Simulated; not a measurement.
## Geometry relaxation, with input and output: MnSi48C47 (part 1 of 3)

System: MnSi48C47 (defect cell, 96 atoms in the cell).
Method: DFT, PBEsol, PAW, plane waves.

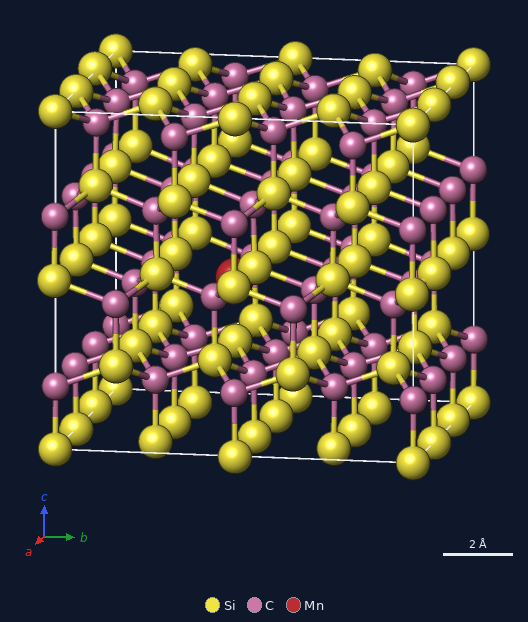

The structure as given in the input (ball-and-stick view of the cell of the calculation, seen slightly off an axis).

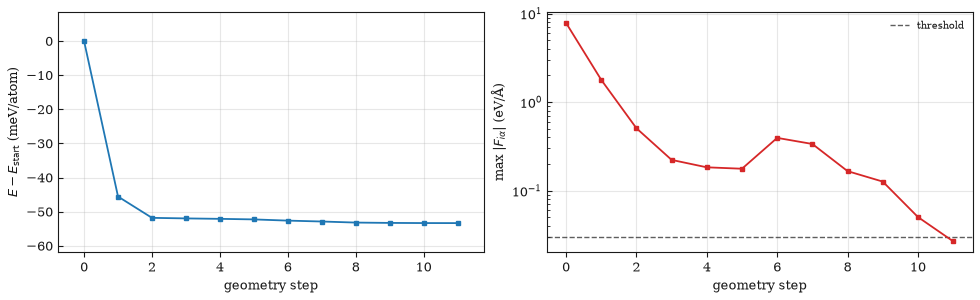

Progress of the relaxation, step by step (the first geometry is step 0 here and step 1 in the log).

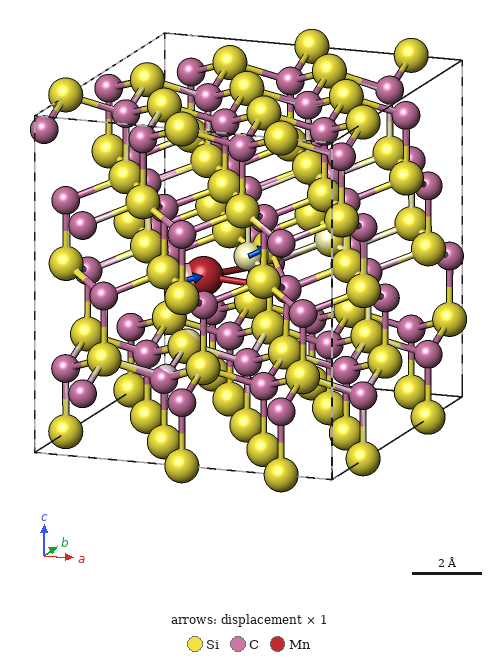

Start (faint) and end (solid) with the displacements as blue arrows, at true length (ball-and-stick view of the cell of the calculation (origin shifted), seen slightly off an axis). The energy falls by 53.3 meV per atom in 11 geometry steps. The largest force component goes from 7.8 to 0.027 eV/Å. The atom that moves furthest is Si10 (0.67 Å). Largest moves by element: Si 0.67 Å, Mn 0.50 Å, C 0.13 Å. The cell doesn't change. Distances before and after: C80–Mn96 3.100 → 2.708 Å, C81–Mn96 3.068 → 2.747 Å, Si12–C83 1.932 → 1.851 Å, Si42–C86 1.804 → 1.882 Å. Among the angles that change: Si4–C80–Si10 109.2° → 88.3°, Si10–C81–Si12 106.8° → 89.0°, C70–Si10–C80 108.3° → 120.4°. (Atoms are counted from 1 in the order of the input.)

The input that produced these results follows, with the program's output.

The input
```yaml
crystal:
  lattice:
    - [9.234204, 0.000000, 0.000000]
    - [0.000000, 10.662740, 0.000000]
    - [0.000000, 0.000000, 10.075947]
  atoms:
    - { symbol: Si, position: [0.001425, 0.996993, 0.498725] }
    - { symbol: Si, position: [0.331057, 0.997786, 0.500302] }
    - { symbol: Si, position: [0.170720, 0.250490, 0.501153] }
    - { symbol: Si, position: [0.996974, 0.497599, 0.499525] }
    - { symbol: Si, position: [0.666819, 0.002314, 0.500895] }
    - { symbol: Si, position: [0.501815, 0.251011, 0.499028] }
    - { symbol: Si, position: [0.336802, 0.499867, 0.499610] }
    - { symbol: Si, position: [0.165884, 0.748915, 0.500598] }
    - { symbol: Si, position: [0.833511, 0.255484, 0.498473] }
    - { symbol: Si, position: [0.669240, 0.501629, 0.498676] }
    - { symbol: Si, position: [0.501723, 0.751760, 0.497112] }
    - { symbol: Si, position: [0.835269, 0.747159, 0.501724] }
    - { symbol: Si, position: [0.999738, 0.169086, 0.252603] }
    - { symbol: Si, position: [0.332878, 0.166839, 0.250737] }
    - { symbol: Si, position: [0.165310, 0.418915, 0.248861] }
    - { symbol: Si, position: [0.002259, 0.663559, 0.249413] }
    - { symbol: Si, position: [0.664209, 0.166415, 0.252400] }
    - { symbol: Si, position: [0.500492, 0.418198, 0.247472] }
    - { symbol: Si, position: [0.333386, 0.668148, 0.247988] }
    - { symbol: Si, position: [0.164484, 0.917884, 0.249247] }
    - { symbol: Si, position: [0.834044, 0.417374, 0.250854] }
    - { symbol: Si, position: [0.669233, 0.667291, 0.253916] }
    - { symbol: Si, position: [0.496011, 0.919540, 0.248437] }
    - { symbol: Si, position: [0.830258, 0.916090, 0.247260] }
    - { symbol: Si, position: [0.164657, 0.082936, 0.750470] }
    - { symbol: Si, position: [0.001998, 0.333803, 0.747326] }
    - { symbol: Si, position: [0.501554, 0.081494, 0.750953] }
    - { symbol: Si, position: [0.334570, 0.330922, 0.746930] }
    - { symbol: Si, position: [0.165194, 0.585042, 0.747813] }
    - { symbol: Si, position: [0.002468, 0.831161, 0.749153] }
    - { symbol: Si, position: [0.831887, 0.084108, 0.752824] }
    - { symbol: Si, position: [0.666532, 0.330148, 0.748777] }
    - { symbol: Si, position: [0.498810, 0.583451, 0.747833] }
    - { symbol: Si, position: [0.337536, 0.830387, 0.750552] }
    - { symbol: Si, position: [0.835553, 0.582397, 0.751354] }
    - { symbol: Si, position: [0.662472, 0.834125, 0.747426] }
    - { symbol: Si, position: [0.998469, 0.999249, 0.999326] }
    - { symbol: Si, position: [0.333629, 0.997864, 0.007001] }
    - { symbol: Si, position: [0.167837, 0.249902, 0.999662] }
    - { symbol: Si, position: [0.000636, 0.501925, 0.997839] }
    - { symbol: Si, position: [0.664733, 0.001781, 0.999386] }
    - { symbol: Si, position: [0.495560, 0.246928, 0.999567] }
    - { symbol: Si, position: [0.332885, 0.504410, 0.998397] }
    - { symbol: Si, position: [0.166794, 0.752159, 0.002827] }
    - { symbol: Si, position: [0.829185, 0.250691, 0.001653] }
    - { symbol: Si, position: [0.663673, 0.500211, 0.997281] }
    - { symbol: Si, position: [0.496793, 0.751020, 0.996223] }
    - { symbol: Si, position: [0.830972, 0.749390, 0.001790] }
    - { symbol: C, position: [0.998806, 0.000689, 0.185786] }
    - { symbol: C, position: [0.333027, 0.999059, 0.189074] }
    - { symbol: C, position: [0.167676, 0.247161, 0.189940] }
    - { symbol: C, position: [0.001318, 0.500009, 0.187033] }
    - { symbol: C, position: [0.666437, 0.999158, 0.186168] }
    - { symbol: C, position: [0.502783, 0.249414, 0.192142] }
    - { symbol: C, position: [0.331271, 0.503062, 0.185510] }
    - { symbol: C, position: [0.165781, 0.750156, 0.184351] }
    - { symbol: C, position: [0.830146, 0.250784, 0.185572] }
    - { symbol: C, position: [0.671449, 0.498111, 0.184052] }
    - { symbol: C, position: [0.501395, 0.749650, 0.187688] }
    - { symbol: C, position: [0.832870, 0.751704, 0.184787] }
    - { symbol: C, position: [0.000425, 0.998764, 0.688503] }
    - { symbol: C, position: [0.336168, 0.997883, 0.688504] }
    - { symbol: C, position: [0.169065, 0.252179, 0.685864] }
    - { symbol: C, position: [0.996877, 0.499732, 0.686730] }
    - { symbol: C, position: [0.667658, 0.999724, 0.689705] }
    - { symbol: C, position: [0.497779, 0.247477, 0.687469] }
    - { symbol: C, position: [0.333140, 0.498151, 0.687580] }
    - { symbol: C, position: [0.166766, 0.752116, 0.688361] }
    - { symbol: C, position: [0.835661, 0.252865, 0.687222] }
    - { symbol: C, position: [0.667472, 0.496358, 0.685096] }
    - { symbol: C, position: [0.502032, 0.752994, 0.686899] }
    - { symbol: C, position: [0.832827, 0.748995, 0.687577] }
    - { symbol: C, position: [0.001669, 0.168619, 0.436939] }
    - { symbol: C, position: [0.335302, 0.165512, 0.437244] }
    - { symbol: C, position: [0.169199, 0.415342, 0.436603] }
    - { symbol: C, position: [0.001585, 0.665571, 0.441457] }
    - { symbol: C, position: [0.668607, 0.166669, 0.440419] }
    - { symbol: C, position: [0.334032, 0.669649, 0.438025] }
    - { symbol: C, position: [0.167401, 0.917073, 0.436646] }
    - { symbol: C, position: [0.835110, 0.416352, 0.438694] }
    - { symbol: C, position: [0.663371, 0.667161, 0.438277] }
    - { symbol: C, position: [0.497904, 0.917183, 0.437530] }
    - { symbol: C, position: [0.832752, 0.917399, 0.436171] }
    - { symbol: C, position: [0.168099, 0.081720, 0.935916] }
    - { symbol: C, position: [0.997533, 0.332702, 0.937818] }
    - { symbol: C, position: [0.499522, 0.087059, 0.941070] }
    - { symbol: C, position: [0.334143, 0.333232, 0.938148] }
    - { symbol: C, position: [0.166602, 0.584722, 0.940126] }
    - { symbol: C, position: [0.998272, 0.831136, 0.932530] }
    - { symbol: C, position: [0.829717, 0.085874, 0.939874] }
    - { symbol: C, position: [0.665672, 0.332491, 0.936569] }
    - { symbol: C, position: [0.501748, 0.580525, 0.937489] }
    - { symbol: C, position: [0.331111, 0.834804, 0.940167] }
    - { symbol: C, position: [0.836081, 0.582143, 0.936478] }
    - { symbol: C, position: [0.663613, 0.833592, 0.938980] }
    - { symbol: Mn, position: [0.499398, 0.416874, 0.436083], spin: 1 }
  symmetry: { detect: false }
kpoints:
  mp_grid: { grid: [1, 1, 1], shift: [0.25, 0.25, 0.25] }
hamiltonian:
  xc: pbesol
magnetization:
  spin_polarized: true
scf:
  occupations: { method: fermi_dirac, width: 0.01 }
relax:
  f_tol: 0.03
  max_steps: 80
  escape_saddle: false
  adjacent_minimum: "off"
output:
  forces: true
  eigenvalues: true
  populations: true
  write_density: true
  write_potential: true
  elf: true
  volumetric_format: npy
```

Run as:
```bash
dft run in.yaml --threads 8 --pin off --max-ram 15200MiB --runs-dir r --events-out ev --progress --plain
```

Output
```
Pseudopotentials: kind: paw
Functional definition: PBEsol
  exchange = pbesol_x
  correlation = pbesol_c
Crystal: 96 atoms, lattice volume = 992.097 Å³
Basis set: ecut = 420 eV, 19405 PW (Γ), exchange–correlation on 128×144×144 points (8 copies of the dense FFT grid, shifted against one another)
Bands: 294, of which v1, the nominal top of the filled ones, is band 198 counted from 1 (197 counted from 0)
Symmetry: 1 space group operations
k-points: 1
Non-local potential: Si, projectors of the file, l = 0: 2, l = 1: 2, l = 2: 2
Non-local potential: C, projectors of the file, l = 0: 2, l = 1: 2, l = 2: 1
Non-local potential: Mn, projectors of the file, l = 0: 3, l = 1: 2, l = 2: 3, l = 3: 1
PAW form: soft (Blöchl's): semilocal exchange-correlation on the pseudo side does not see the compensation charge
PAW frozen core: Si, regenerated for the run's functional, and the local potential with it (the file was generated under x = pbe(κ = 0.804, μ = 0.2195149727645171), c = pbe(β = 0.06672455060314922))
PAW frozen core: C, regenerated for the run's functional, and the local potential with it (the file was generated under x = pbe(κ = 0.804, μ = 0.2195149727645171), c = pbe(β = 0.06672455060314922))
PAW frozen core: Mn, regenerated for the run's functional, and the local potential with it (the file was generated under x = pbe(κ = 0.804, μ = 0.2195149727645171), c = pbe(β = 0.06672455060314922))
PAW one-centre angular grid: Si, 110 points (default); XC on 64 Gauss nodes
PAW one-centre angular grid: C, 110 points (default); XC on 64 Gauss nodes
PAW one-centre angular grid: Mn, 590 points (default); XC on 64 Gauss nodes
Initial density: superposition of atomic densities (chi_scale 0.1, normalization cell, long waves kept (reshape's long-wave potential 0.35 eV rms))
Starting moments: Σ|m| = 1 μB on 1 of 96 sites
Initial wavefunctions: pseudopotential atomic-orbital guess
Functional: x = pbesol(κ = 0.804, μ = 0.12345679012345678), c = pbesol(β = 0.046)
SCF iter   1: F=—  HF=-45407.931427 eV  |F-HF|=—  |Δ(HF+E_count)|=         —  Δρ=9.22e-2 (↑8.06e-2 ↓9.22e-2)  dr2=3.92e2  dr2_m=9.22e-1  M=0.060 μB ∫|m|=0.224 μB  β_m=0.30  ethr=3.10e-3  ⟨swp⟩=6.0  Hψ=2682  notcnv=0  defer=63
preconditioner: auto → Kerker (q_TF=auto, 2.340 Å⁻¹)  [metal: Δε(μ)=0.002 eV  Ē_g=12.596 eV  σ=0.010 eV  W_gap=0.06  n_scr=218 (ndim 8)  ℏωp=23.2 eV  f_vac=0.000  D(μ)=49.83/eV (n_scr^D=462)]
spin=Collinear: Kerker preconditioning applied to the charge; magnetization (m = ρ↑ − ρ↓) channel mixes plain (no charge-response kernel on spin).
SCF iter   2: F=—  HF=-45344.522386 eV  |F-HF|=—  |Δ(HF+E_count)|=    6.34e1  Δρ=4.75e-2 (↑4.75e-2 ↓4.67e-2)  dr2=1.21e2  dr2_m=3.79e-1  M=0.087 μB ∫|m|=0.336 μB  β_m=0.30  ethr=3.10e-3  ⟨swp⟩=5.0  Hψ=1200  notcnv=0  defer=178
SCF iter   3: F=—  HF=-45315.745337 eV  |F-HF|=—  |Δ(HF+E_count)|=    2.88e1  Δρ=2.27e-2 (↑2.14e-2 ↓2.27e-2)  dr2=3.57e1  dr2_m=2.03e-1  M=0.119 μB ∫|m|=0.324 μB  β_m=0.30  ethr=3.10e-3  ⟨swp⟩=3.0  Hψ=1106  notcnv=0  defer=176
SCF iter   4: F=—  HF=-45309.363394 eV  |F-HF|=—  |Δ(HF+E_count)|=    6.38e0  Δρ=1.65e-2 (↑1.41e-2 ↓1.65e-2)  dr2=7.65e0  dr2_m=8.26e-2  M=1.000 μB ∫|m|=1.017 μB  β_m=1.00  ethr=3.10e-3  ⟨swp⟩=4.0  Hψ=834  notcnv=0  defer=176
SCF iter   5: F=—  HF=-45309.162062 eV  |F-HF|=—  |Δ(HF+E_count)|=   2.01e-1  Δρ=2.12e-2 (↑1.13e-2 ↓2.12e-2)  dr2=1.82e1  dr2_m=2.87e-1  M=0.197 μB ∫|m|=0.367 μB  β_m=0.30  ethr=1.94e-3  ⟨swp⟩=2.5  Hψ=1092  notcnv=0  defer=175
SCF iter   6: F=—  HF=-45308.318875 eV  |F-HF|=—  |Δ(HF+E_count)|=   8.43e-1  Δρ=8.20e-3 (↑2.02e-3 ↓8.20e-3)  dr2=8.76e-1  dr2_m=1.34e-1  M=1.000 μB ∫|m|=1.041 μB  β_m=1.00  ethr=1.94e-3  ⟨swp⟩=3.0  Hψ=840  notcnv=0  defer=175
SCF iter   7: F=—  HF=-45308.284469 eV  |F-HF|=—  |Δ(HF+E_count)|=   3.44e-2  Δρ=5.05e-3 (↑2.97e-3 ↓5.05e-3)  dr2=4.90e-1  dr2_m=1.75e-2  M=1.000 μB ∫|m|=1.084 μB  β_m=1.00  ethr=2.22e-4  ⟨swp⟩=2.0  Hψ=1087  notcnv=0  defer=175
SCF iter   8: F=—  HF=-45308.617129 eV  |F-HF|=—  |Δ(HF+E_count)|=   3.33e-1  Δρ=1.59e-2 (↑3.86e-3 ↓1.59e-2)  dr2=1.30e0  dr2_m=3.55e-1  M=1.000 μB ∫|m|=1.084 μB  β_m=0.30  ethr=1.24e-4  ⟨swp⟩=4.0  Hψ=849  notcnv=0  defer=175
Mixer restart at iter 8: flushing history
spin-set hold released at iteration 8 (site moments contracting): the magnetisation degrees of freedom join the quasi-Newton model from the next iteration; the mixer history was flushed
SCF iter   9: F=—  HF=-45308.389599 eV  |F-HF|=—  |Δ(HF+E_count)|=   2.28e-1  Δρ=1.11e-2 (↑2.13e-3 ↓1.11e-2)  dr2=7.05e-1  dr2_m=1.96e-1  M=1.000 μB ∫|m|=1.092 μB  β_m=0.59  ethr=1.24e-4  ⟨swp⟩=3.0  Hψ=961  notcnv=0  defer=175
SCF iter  10: F=—  HF=-45308.423781 eV  |F-HF|=—  |Δ(HF+E_count)|=   3.42e-2  Δρ=8.70e-3 (↑6.71e-3 ↓8.70e-3)  dr2=1.92e0  dr2_m=5.30e-2  M=1.000 μB ∫|m|=1.068 μB  β_m=0.41  ethr=1.24e-4  ⟨swp⟩=5.0  Hψ=878  notcnv=0  defer=175
SCF iter  11: F=—  HF=-45308.243540 eV  |F-HF|=—  |Δ(HF+E_count)|=   1.80e-1  Δρ=2.90e-3 (↑8.14e-4 ↓2.90e-3)  dr2=5.98e-2  dr2_m=1.64e-2  M=1.000 μB ∫|m|=1.067 μB  β_m=0.70  ethr=1.24e-4  ⟨swp⟩=3.0  Hψ=1093  notcnv=0  defer=175
SCF iter  12: F=—  HF=-45308.244602 eV  |F-HF|=—  |Δ(HF+E_count)|=   1.06e-3  Δρ=3.71e-3 (↑5.30e-4 ↓3.71e-3)  dr2=8.61e-2  dr2_m=2.78e-2  M=1.000 μB ∫|m|=1.093 μB  β_m=0.58  ethr=1.51e-5  ⟨swp⟩=3.0  Hψ=843  notcnv=0  defer=175
SCF iter  13: F=—  HF=-45308.238637 eV  |F-HF|=—  |Δ(HF+E_count)|=   5.97e-3  Δρ=1.40e-3 (↑2.81e-4 ↓1.40e-3)  dr2=2.17e-2  dr2_m=4.20e-3  M=1.000 μB ∫|m|=1.082 μB  β_m=0.49  ethr=1.51e-5  ⟨swp⟩=2.0  Hψ=431  notcnv=0  defer=175
SCF iter  14: F=—  HF=-45308.239198 eV  |F-HF|=—  |Δ(HF+E_count)|=   5.61e-4  Δρ=1.74e-3 (↑1.14e-4 ↓1.74e-3)  dr2=1.60e-2  dr2_m=6.59e-3  M=1.000 μB ∫|m|=1.080 μB  β_m=0.58  ethr=5.49e-6  ⟨swp⟩=2.5  Hψ=923  notcnv=0  defer=175
SCF iter  15: F=—  HF=-45308.238640 eV  |F-HF|=—  |Δ(HF+E_count)|=   5.58e-4  Δρ=1.25e-3 (↑1.04e-4 ↓1.25e-3)  dr2=8.65e-3  dr2_m=3.36e-3  M=1.000 μB ∫|m|=1.081 μB  β_m=0.77  ethr=4.06e-6  ⟨swp⟩=1.5  Hψ=832  notcnv=0  defer=175
SCF iter  16: F=—  HF=-45308.237900 eV  |F-HF|=—  |Δ(HF+E_count)|=   7.40e-4  Δρ=2.16e-4 (↑3.95e-5 ↓2.16e-4)  dr2=5.54e-4  dr2_m=1.07e-4  M=1.000 μB ∫|m|=1.083 μB  β_m=0.80  ethr=2.19e-6  ⟨swp⟩=2.5  Hψ=826  notcnv=0  defer=175
SCF iter  17: F=—  HF=-45308.237836 eV  |F-HF|=—  |Δ(HF+E_count)|=   6.41e-5  Δρ=3.52e-4 (↑1.93e-5 ↓3.52e-4)  dr2=4.82e-4  dr2_m=2.82e-4  M=1.000 μB ∫|m|=1.083 μB  β_m=0.80  ethr=1.40e-7  ⟨swp⟩=2.5  Hψ=810  notcnv=0  defer=175
SCF iter  18: F=—  HF=-45308.237847 eV  |F-HF|=—  |Δ(HF+E_count)|=   1.12e-5  Δρ=3.31e-4 (↑8.91e-6 ↓3.31e-4)  dr2=3.99e-4  dr2_m=2.50e-4  M=1.000 μB ∫|m|=1.084 μB  β_m=0.90  ethr=1.22e-7  ⟨swp⟩=2.0  Hψ=615  notcnv=0  defer=175
SCF iter  19: F=—  HF=-45308.237863 eV  |F-HF|=—  |Δ(HF+E_count)|=   1.54e-5  Δρ=2.35e-4 (↑1.76e-5 ↓2.35e-4)  dr2=2.03e-4  dr2_m=1.25e-4  M=1.000 μB ∫|m|=1.084 μB  β_m=0.85  ethr=1.01e-7  ⟨swp⟩=2.5  Hψ=811  notcnv=0  defer=175
SCF iter  20: F=—  HF=-45308.237871 eV  |F-HF|=—  |Δ(HF+E_count)|=   8.18e-6  Δρ=1.23e-4 (↑3.95e-6 ↓1.23e-4)  dr2=5.52e-5  dr2_m=3.43e-5  M=1.000 μB ∫|m|=1.085 μB  β_m=0.93  ethr=5.14e-8  ⟨swp⟩=2.5  Hψ=811  notcnv=0  defer=175
relax step   1: F+E_penalty+E_count = -45308.23787608 eV  Δ(F+E_penalty+E_count) = +0.000e0 eV  max|allowed force component| = 7.847e0 eV/Å  Δτ_max = 0.0000 Å  (24 SCF iters, dr2 threshold 2.25e-5 eV, accepted)
Initial density: handed on by an earlier stage of this run
Starting moments: Σ|m| = 1 μB on 1 of 96 sites; this step starts from the density that it was given
Initial wavefunctions: those handed on with the density
preconditioner: auto → Resta (q_TF=auto, 2.340 Å⁻¹)  ε∞=5.0  [insulator: Δε(μ)=0.067 eV  Ē_g=11.661 eV  σ=0.010 eV  W_gap=0.93  n_scr=218 (ndim 8)  ℏωp=23.2 eV  f_vac=0.000  D(μ)=6.50/eV (n_scr^D=18)  ε∞_Penn≈5.0]
spin=Collinear: Resta preconditioning applied to the charge; magnetization (m = ρ↑ − ρ↓) channel mixes plain (no charge-response kernel on spin).
relax step   2: F+E_penalty+E_count = -45312.61024623 eV  Δ(F+E_penalty+E_count) = -4.372e0 eV  max|allowed force component| = 1.787e0 eV/Å  Δτ_max = 0.1959 Å  (11 SCF iters, dr2 threshold 1.00e-4 eV, accepted)
preconditioner: auto → Resta (q_TF=auto, 2.340 Å⁻¹)  ε∞=5.0  [insulator: Δε(μ)=0.174 eV  Ē_g=11.662 eV  σ=0.010 eV  W_gap=1.00  n_scr=218 (ndim 8)  ℏωp=23.2 eV  f_vac=0.000  D(μ)=0.03/eV (n_scr^D=0)  ε∞_Penn≈5.0]
spin=Collinear: Resta preconditioning applied to the charge; magnetization (m = ρ↑ − ρ↓) channel mixes plain (no charge-response kernel on spin).
```

Run time: the PBEsol relaxation behind this (96 atoms in its input) needed 2.7 min of wall time on 8 threads of Intel Xeon 6975P-C. The host was shared with other jobs. The program was a development build.
